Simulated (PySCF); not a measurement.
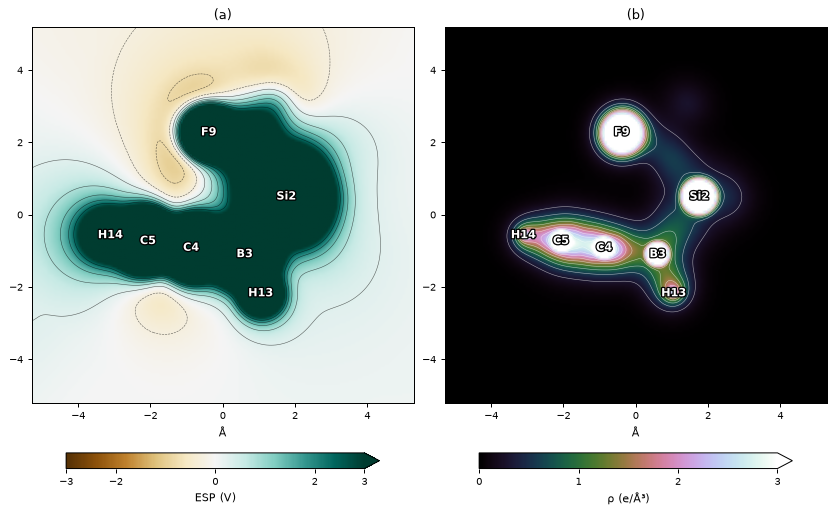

*C3H5B2F3Si. (a) electrostatic potential; (b) total electron density on the plane of atoms C4, B3 and H13.*

Geometry: GFN2-xTB.

Method: PBE0/pcSseg-1, SCF density, gas phase, non-relativistic in PySCF 2.14.0.

| atom | x (Å) | y (Å) | z (Å) |
| --- | --- | --- | --- |
| B | -0.8216 | -1.4823 | -1.6762 |
| Si | -0.6597 | 0.2851 | -0.8564 |
| B | 1.1893 | 0.9673 | -0.6955 |
| C | 1.9812 | 0.6363 | 0.5192 |
| C | 2.5815 | 0.3626 | 1.5328 |
| C | -1.3138 | 0.1052 | 0.9992 |
| F | -2.6195 | -0.2428 | 1.0686 |
| F | -1.1967 | 1.2351 | 1.7318 |
| F | -0.6433 | -0.8505 | 1.6833 |
| H | -0.9933 | -1.5976 | -2.8264 |
| H | -0.6771 | -2.4608 | -1.0533 |
| H | -1.6195 | 1.3182 | -1.3151 |
| H | 1.6870 | 1.5972 | -1.5484 |
| H | 3.1049 | 0.1265 | 2.4143 |

**Read the bonding off the picture.**

- The plane passes through Si, B, C, F and H nuclei.
- C–C (1.21 Å): ρ at the midpoint is about 2.7 e/Å³.
- C–B (1.49 Å): ρ at the midpoint is about 1.5 e/Å³.
- Si–B (1.98 Å): the density is about 0.8 e/Å³ at the midpoint.
- C–H (1.05 Å): the density is about 2.1 e/Å³ at the midpoint.
- B–H (1.17 Å): ρ at the midpoint is about 1.3 e/Å³.
- Outside the dense part of the molecule the potential is most negative (−1.0 V) near F9.

The PBE0/pcSseg-1 NMR shielding run behind this (14 atoms in its input) took 69 s of wall time on one thread of Arm Neoverse N1, with a peak memory of 0.82 GiB. The host was shared with other jobs, which can slow a run.
